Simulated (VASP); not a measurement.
# ZrS₂ and HfS₂: how the bands change down the column

ZrS₂ and HfS₂ in single layers of one structure, both calculated in VASP with the PBE functional. They differ in one element alone, Zr and Hf, which stand in one column of the periodic table. Each panel has its zero at its own valence-band top.

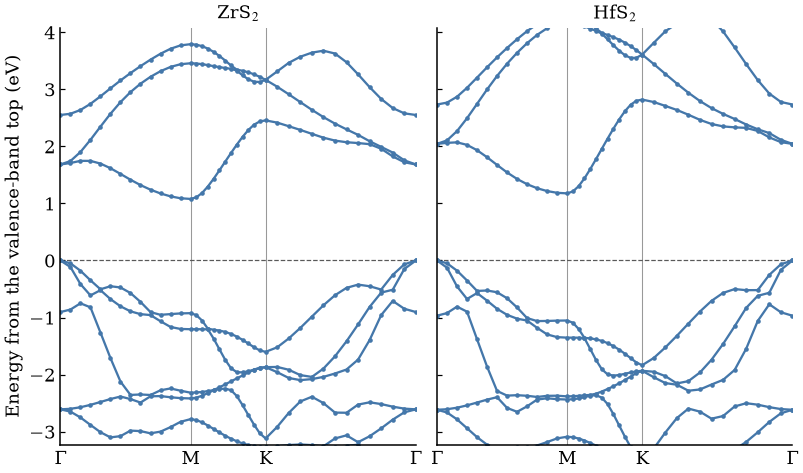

| compound | a (Å) | gap on the path (eV) | kind | valence top | conduction bottom |
| --- | --- | --- | --- | --- | --- |
| ZrS₂ | 3.64 | 1.08 | indirect | Γ | M |
| HfS₂ | 3.60 | 1.18 | indirect | Γ | M |

From ZrS₂ to HfS₂ the gap rises, from 1.08 to 1.18 eV. Both gaps are indirect on this path. Spin–orbit coupling is left out, which matters most for the heaviest of them.

Run times and hardware (VASP, SCF and bands, PBE+D3(BJ), 3 atoms, cutoff 350 eV), all on 4 MPI ranks of AMD EPYC 7R43 (Zen 3), shared host:

| formula | k-mesh | wall time |
| --- | --- | --- |
| ZrS2 | 9×9×1 | 23 s |
| HfS2 | 12×12×1 | 25 s |
